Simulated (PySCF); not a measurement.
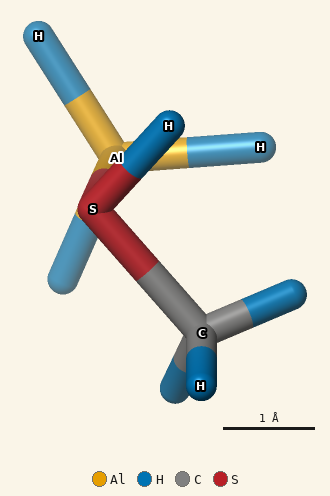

Fig. 1: The structure as given in the input (stick view, seen at an oblique angle). Sticks mark near contacts. Bond lengths as drawn: Al–H 1.54 to 1.60 Å, Al–S 2.47 Å, C–H 1.07 to 1.10 Å, C–S 1.82 Å and H–S 1.33 Å.

Run report: CH7AlS, geometry relaxation

System: CH7AlS.
Method: PBE0-D3(BJ)/def2-SVPD geometry optimisation, gas phase (PySCF 2.14.0).

**The program's output**
```
step   0  E = -682.38648026  max force = 0.017510
step   1  E = -682.39033731  max force = 0.003241
step   2  E = -682.39071076  max force = 0.001704
step   3  E = -682.39089741  max force = 0.001858
step   4  E = -682.39109934  max force = 0.001971
step   5  E = -682.39127234  max force = 0.001793
step   6  E = -682.39136850  max force = 0.001201
step   7  E = -682.39143003  max force = 0.000730
step   8  E = -682.39146217  max force = 0.000787
step   9  E = -682.39148512  max force = 0.000507
step  10  E = -682.39149266  max force = 0.000234
optimisation converged
```

**Trajectory as extended XYZ (Å, eV, eV/Å), 10 of the 11 frames kept, from step=0 to step=10**
```
10
Properties=species:S:1:pos:R:3:forces:R:3 step=0 energy=-18568.68193
Al   -0.5322    0.2080   -0.3945   -0.2540   0.9004  -0.5056
H    -1.4951    1.1166    0.5028    0.0804   0.0877   0.1760
H    -0.2225   -1.2125    0.0988    0.2947  -0.8441   0.3550
H     0.3259    0.9197   -1.5233    0.2640   0.0953   0.0197
C    -3.3582   -1.0540   -0.4262    0.5611   0.3476   0.2221
S    -2.3856   -0.5044   -1.8611    0.2568  -0.7669   0.1757
H    -4.2171   -1.5950   -0.7631   -0.8160  -0.4735  -0.1993
H    -3.6283   -0.1822    0.1745   -0.0969   0.0659   0.0483
H    -2.7141   -1.6917    0.1955    0.0110  -0.0444  -0.1592
H    -2.9405    0.6925   -1.9943   -0.3012   0.6321  -0.1328
10
Properties=species:S:1:pos:R:3:forces:R:3 step=1 energy=-18568.78689
Al   -0.4690    0.2579   -0.4225   -0.1667   0.1554  -0.0980
H    -1.3819    1.1873    0.5152    0.0705   0.0270   0.0714
H    -0.1264   -1.1975    0.1196    0.0990  -0.1215   0.0640
H     0.4229    0.9606   -1.5448    0.0521  -0.0183   0.0225
C    -3.4316   -1.0877   -0.4299    0.1232   0.1172  -0.0456
S    -2.3898   -0.5211   -1.8147   -0.0999   0.0054   0.0843
H    -4.2992   -1.6367   -0.8042   -0.0805  -0.0229  -0.0401
H    -3.7311   -0.2254    0.1743   -0.0289   0.0106   0.0335
H    -2.8044   -1.7380    0.1905    0.0271  -0.0845  -0.0165
H    -2.9573    0.6974   -1.9743    0.0041  -0.0683  -0.0755
10
Properties=species:S:1:pos:R:3:forces:R:3 step=2 energy=-18568.79705
Al   -0.4696    0.2674   -0.4280   -0.0755   0.0576   0.0201
H    -1.3394    1.2089    0.5407    0.0241   0.0061   0.0039
H    -0.1043   -1.1837    0.1407    0.0302  -0.0276  -0.0194
H     0.4328    0.9599   -1.5486    0.0147  -0.0231  -0.0041
C    -3.4422   -1.0917   -0.4323    0.0289   0.0408  -0.0276
S    -2.4019   -0.5246   -1.8136    0.0422  -0.0071   0.0876
H    -4.3165   -1.6297   -0.8143   -0.0231   0.0132   0.0038
H    -3.7372   -0.2364    0.1857    0.0044  -0.0110   0.0179
H    -2.8179   -1.7608    0.1739   -0.0096  -0.0312  -0.0326
H    -2.9715    0.6875   -1.9950   -0.0363  -0.0178  -0.0498
10
Properties=species:S:1:pos:R:3:forces:R:3 step=3 energy=-18568.80213
Al   -0.4701    0.2788   -0.4223   -0.0049  -0.0003   0.0302
H    -1.3143    1.2373    0.5518   -0.0018  -0.0178  -0.0071
H    -0.0868   -1.1743    0.1451   -0.0197   0.0300  -0.0291
H     0.4361    0.9559   -1.5495   -0.0021  -0.0125  -0.0168
C    -3.4491   -1.0951   -0.4331   -0.0366  -0.0119  -0.0229
S    -2.4013   -0.5289   -1.8051    0.0955   0.0074   0.0682
H    -4.3345   -1.6109   -0.8231    0.0036   0.0278   0.0172
H    -3.7308   -0.2488    0.2039    0.0291  -0.0082   0.0126
H    -2.8360   -1.7911    0.1546   -0.0172  -0.0087  -0.0216
H    -2.9810    0.6738   -2.0132   -0.0461  -0.0057  -0.0307
10
Properties=species:S:1:pos:R:3:forces:R:3 step=4 energy=-18568.80762
Al   -0.4698    0.2975   -0.4132    0.0649  -0.0422   0.0118
H    -1.2905    1.2690    0.5650   -0.0290  -0.0200  -0.0102
H    -0.0720   -1.1548    0.1526   -0.0498   0.0502  -0.0202
H     0.4371    0.9522   -1.5544   -0.0229   0.0024  -0.0142
C    -3.4551   -1.0998   -0.4339   -0.0784  -0.0497  -0.0056
S    -2.3917   -0.5365   -1.7907    0.1014   0.0233   0.0321
H    -4.3630   -1.5685   -0.8332    0.0191   0.0325   0.0122
H    -3.7020   -0.2675    0.2355    0.0454  -0.0022   0.0097
H    -2.8674   -1.8428    0.1212   -0.0148   0.0076  -0.0046
H    -2.9934    0.6480   -2.0396   -0.0358  -0.0020  -0.0110
10
Properties=species:S:1:pos:R:3:forces:R:3 step=6 energy=-18568.81494
Al   -0.4692    0.3282   -0.4011    0.0618  -0.0373  -0.0159
H    -1.2939    1.3037    0.5675   -0.0251   0.0008  -0.0089
H    -0.0703   -1.1159    0.1745   -0.0222   0.0148   0.0138
H     0.4266    0.9552   -1.5671   -0.0177   0.0234   0.0063
C    -3.4536   -1.1076   -0.4316   -0.0281  -0.0244   0.0263
S    -2.3615   -0.5542   -1.7674    0.0054  -0.0051  -0.0376
H    -4.4112   -1.4522   -0.8390    0.0068   0.0151  -0.0046
H    -3.5986   -0.3090    0.3059    0.0176   0.0030   0.0012
H    -2.9347   -1.9470    0.0485   -0.0032   0.0035   0.0022
H    -3.0013    0.5955   -2.0811    0.0048   0.0061   0.0173
10
Properties=species:S:1:pos:R:3:forces:R:3 step=7 energy=-18568.81662
Al   -0.4701    0.3295   -0.4031    0.0096  -0.0081  -0.0058
H    -1.3200    1.2973    0.5528   -0.0051   0.0099  -0.0056
H    -0.0767   -1.1081    0.1858    0.0086  -0.0065   0.0149
H     0.4211    0.9639   -1.5676   -0.0003   0.0161   0.0101
C    -3.4478   -1.1085   -0.4291    0.0187   0.0104   0.0169
S    -2.3544   -0.5621   -1.7687   -0.0346  -0.0274  -0.0375
H    -4.4203   -1.4124   -0.8319   -0.0084   0.0030  -0.0041
H    -3.5545   -0.3182    0.3238   -0.0011   0.0031   0.0012
H    -2.9507   -1.9721    0.0299   -0.0003  -0.0067  -0.0059
H    -2.9944    0.5876   -2.0827    0.0129   0.0062   0.0159
10
Properties=species:S:1:pos:R:3:forces:R:3 step=8 energy=-18568.81749
Al   -0.4724    0.3271   -0.4059   -0.0180   0.0086   0.0046
H    -1.3423    1.2910    0.5375    0.0054   0.0094  -0.0023
H    -0.0776   -1.1042    0.1954    0.0192  -0.0099   0.0085
H     0.4189    0.9716   -1.5643    0.0085   0.0057   0.0071
C    -3.4435   -1.1086   -0.4274    0.0341   0.0219   0.0059
S    -2.3537   -0.5696   -1.7741   -0.0405  -0.0304  -0.0272
H    -4.4267   -1.3859   -0.8230   -0.0120  -0.0026  -0.0009
H    -3.5231   -0.3231    0.3341   -0.0081   0.0011   0.0017
H    -2.9600   -1.9873    0.0169   -0.0017  -0.0099  -0.0073
H    -2.9873    0.5858   -2.0798    0.0130   0.0060   0.0100
10
Properties=species:S:1:pos:R:3:forces:R:3 step=9 energy=-18568.81812
Al   -0.4759    0.3247   -0.4087   -0.0234   0.0165   0.0101
H    -1.3611    1.2883    0.5219    0.0075   0.0030   0.0005
H    -0.0739   -1.0994    0.2055    0.0156  -0.0050   0.0003
H     0.4186    0.9779   -1.5595    0.0095  -0.0047   0.0009
C    -3.4405   -1.1089   -0.4262    0.0260   0.0169  -0.0027
S    -2.3563   -0.5779   -1.7808   -0.0250  -0.0197  -0.0117
H    -4.4342   -1.3608   -0.8128   -0.0077  -0.0035   0.0017
H    -3.4940   -0.3297    0.3441   -0.0078  -0.0008   0.0010
H    -2.9707   -2.0029    0.0019   -0.0027  -0.0069  -0.0046
H    -2.9796    0.5856   -2.0763    0.0079   0.0042   0.0045
10
Properties=species:S:1:pos:R:3:forces:R:3 step=10 energy=-18568.81832
Al   -0.4778    0.3245   -0.4094   -0.0108   0.0121   0.0072
H    -1.3657    1.2906    0.5160    0.0027  -0.0016   0.0008
H    -0.0691   -1.0959    0.2101    0.0061  -0.0003  -0.0023
H     0.4197    0.9783   -1.5578    0.0043  -0.0068  -0.0023
C    -3.4404   -1.1095   -0.4261    0.0082   0.0052  -0.0036
S    -2.3588   -0.5817   -1.7837   -0.0064  -0.0070  -0.0032
H    -4.4386   -1.3507   -0.8085   -0.0020  -0.0012   0.0015
H    -3.4838   -0.3343    0.3488   -0.0030  -0.0009   0.0003
H    -2.9771   -2.0108   -0.0061   -0.0017  -0.0019  -0.0011
H    -2.9759    0.5864   -2.0742    0.0025   0.0024   0.0027
```

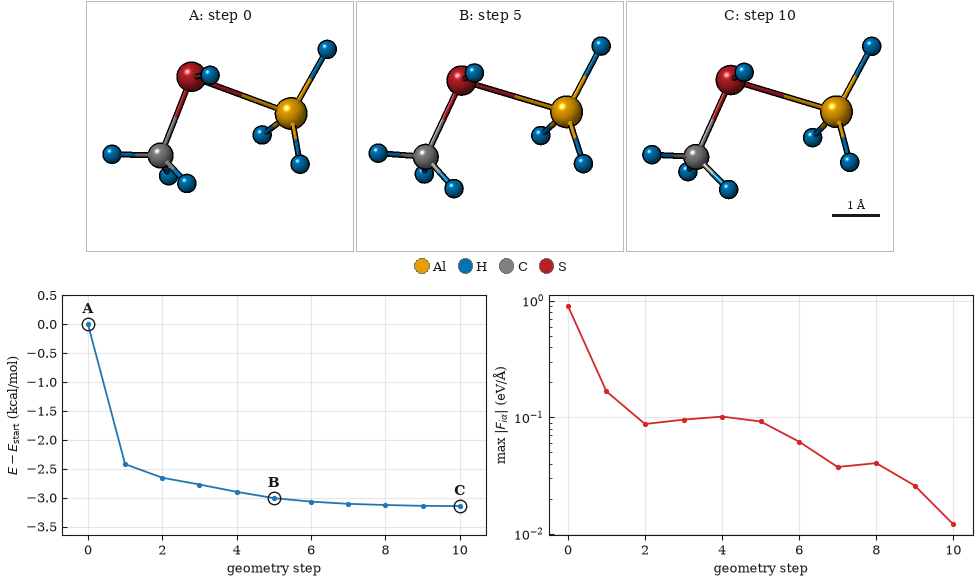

Fig. 2: Frames of the relaxation (ball-and-stick view, seen at a tilt) above the curves, on which the letters mark them (steps are counted from 0).

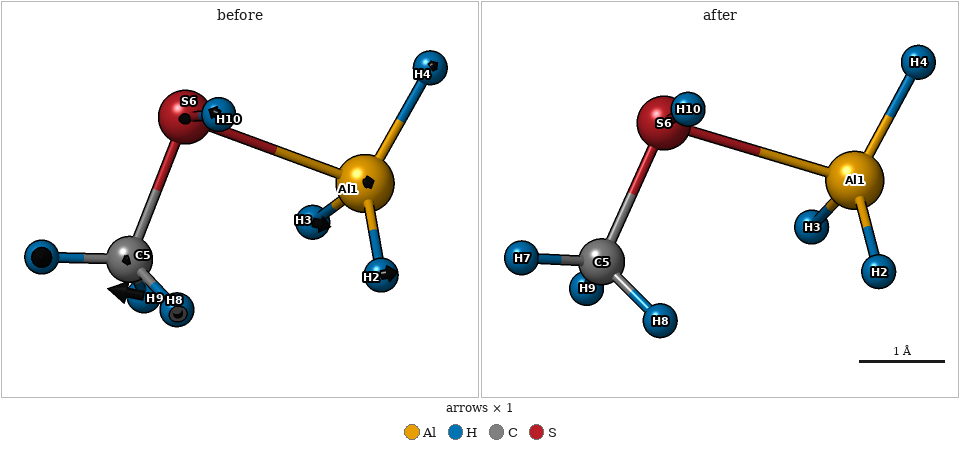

Fig. 3: Before (left) and after (right) the relaxation, at one scale (ball-and-stick view, seen at a tilt). The black arrows give the displacements, at true length. H9 moves most after the best rigid fit: 0.45 Å. By element the largest moves are H 0.45 Å, Al 0.14 Å, S 0.12 Å, C 0.10 Å. Among the contacts that change: Al1–H3 1.535 → 1.603 Å, Al1–S6 2.469 → 2.500 Å, S6–H10 1.326 → 1.353 Å, C5–H7 1.069 → 1.096 Å. Among the angles that change: Al1–S6–C5 91.1° → 98.2°, H2–Al1–S6 92.6° → 96.8°, H4–Al1–S6 96.5° → 100.1°. After 10 geometry steps the energy has fallen by 3.15 kcal/mol. The largest force component goes from 0.9 to 0.012 eV/Å. (Atoms are counted from 1 in the order of the input.)

This output came from the following input.

**Input**
```
{"job": {"xc": "PBE0", "basis": "def2-SVPD", "d3": "d3bj", "grid": 2, "kind": "geom", "shake": 0.01}, "charge": 0, "multiplicity": 1, "parts": [{"atoms": "0-3", "charge": 0, "multiplicity": 1}, {"atoms": "4-9", "charge": 0, "multiplicity": 1}]}
Al    -0.532190     0.207968    -0.394450
H     -1.495127     1.116591     0.502808
H     -0.222509    -1.212515     0.098772
H      0.325899     0.919714    -1.523285
C     -3.358211    -1.054013    -0.426232
S     -2.385597    -0.504431    -1.861083
H     -4.217064    -1.595008    -0.763045
H     -3.628321    -0.182238     0.174511
H     -2.714092    -1.691715     0.195501
H     -2.940541     0.692511    -1.994325
```

The first line tells a small driver script what to run in PySCF; the rest is the geometry in Å.

Launch command:
```bash
OMP_NUM_THREADS=1 python <driver script> task.json out
```

**Summary**

```json
{"quantity": "outcome", "value": "converged"}
{"quantity": "total energy", "value": "−682.391493 hartree"}
{"quantity": "dipole moment", "value": "4.26 D"}
{"quantity": "point group", "value": "C1"}
{"quantity": "hardware", "value": "1 CPU thread, shared host"}
{"quantity": "wall time", "value": "59 s"}
{"quantity": "peak memory", "value": "0.57 GiB"}
```

Hardware used: one thread of Arm Neoverse V1. The machine was shared with other jobs.
